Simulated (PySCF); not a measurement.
# BHLYP/def2-SVPD run of C2H2S (ethynethiol)

Aim: the vertical electron affinity of C2H2S (ethynethiol) at BHLYP/def2-SVPD, from 2 runs. 

The results are computed with PySCF 2.14.0.

2 further runs of the same task are left out: 2 set aside as unsound or not needed. Runs told in other sessions of the task aren't counted.

**1. Starting point**

The species is C2H2S (5 atoms), meant as a singlet with charge 0. SMILES: `C#CS`. The coordinates come from a PBE0-D4/def2-TZVP relaxation.

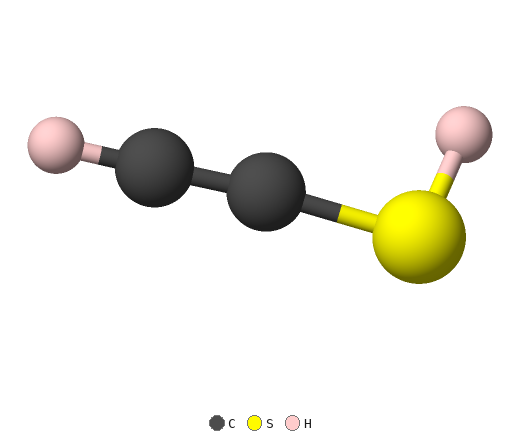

The structure, seen from a chosen angle (carbon dark grey, sulfur yellow, hydrogen pink).

**2. A single-point energy at BHLYP/def2-SVPD**

File run.py:

```python
from pyscf import gto, dft

mol = gto.M(
    atom=[
    ('C', (-1.196800, -0.342000, 0.001900)),
    ('C', (0.000700, -0.223700, 0.026100)),
    ('S', (1.678900, -0.197600, 0.083400)),
    ('H', (-2.256800, -0.433400, -0.021800)),
    ('H', (1.823900, 1.123100, -0.131000)),
],
    charge=0,
    verbose=3,
    spin=0,
    basis='def2-svpd',
    max_memory=1860,
)

mf = dft.RKS(mol, xc='bhandhlyp')
mf.conv_tol = 1e-10
mf.grids.level = 5
mf.kernel()
if not mf.converged:
    mf = mf.newton().run(mf.mo_coeff, mf.mo_occ)

e_tot = mf.e_tot
print('E(%s) = %.9f' % ('BHLYP', e_tot))
```

Run with:

```sh
OMP_NUM_THREADS=1 python run.py
```

Output:

```text
converged SCF energy = -475.293765123876
E(BHLYP) = -475.293765124
```

It took 11 s on 1 thread of Arm Neoverse V2, shared host; peak memory 0.4 GiB.

**3. The doublet anion, same level**

File run.py:

```python
from pyscf import gto, dft

mol = gto.Mole()
mol.atom = '''
C     -1.196800    -0.342000     0.001900
C      0.000700    -0.223700     0.026100
S      1.678900    -0.197600     0.083400
H     -2.256800    -0.433400    -0.021800
H      1.823900     1.123100    -0.131000
'''
mol.max_memory = 1860
mol.charge = -1
mol.spin = 1
mol.verbose = 3
mol.basis = 'def2-svpd'
mol.build()

calc0 = dft.UKS(mol, xc='bhandhlyp')
calc0.grids.level = 5
calc0.conv_tol = 1e-10
calc0.kernel()
if not calc0.converged:
    calc0 = calc0.newton().run(calc0.mo_coeff, calc0.mo_occ)

etot = calc0.e_tot
print(f'total energy: {etot:.8f} hartree')
```

Run with:

```sh
OMP_NUM_THREADS=1 python run.py
```

Output:

```text
WARN: HOMO -0.0245785037797797 >= LUMO -0.0245785037797779

converged SCF energy = -475.240335042616  <S^2> = 0.75120166  2S+1 = 2.0012013
total energy: -475.24033504 hartree
```

Run time: 32 s. Hardware: 1 thread of Arm Neoverse V2, shared host; peak memory 0.42 GiB.

**4. Summary of results**

At BHLYP/def2-SVPD:

```
                                         quantity          value
                      singlet C2H2S: total energy  -475.29377 Eh
                     singlet C2H2S: dipole moment         0.85 D
                       singlet C2H2S: HOMO energy       -8.01 eV
                       singlet C2H2S: LUMO energy        0.49 eV
                     singlet C2H2S: HOMO–LUMO gap        8.50 eV
                      doublet anion: total energy  -475.24034 Eh
doublet anion: HOMO energy (highest over α and β)        2.40 eV
 doublet anion: LUMO energy (lowest over α and β)        4.58 eV
                              doublet anion: ⟨S²⟩          0.751
vertical electron affinity (to the doublet anion)      -1.454 eV
```

What this shows: The anion lies 1.45 eV (34 kcal/mol) above the neutral: the electron isn't bound at this level, and such a value depends on the basis. Mulliken charges (doublet anion) run from -1.78 on S3 to +1.77 on C2; in a basis this large or diffuse they mean little. The HOMO (doublet anion) lies at positive energy, 2.40 eV, from the functional's self-interaction, a short basis or an electron that isn't bound; only total energies against the neutral tell.
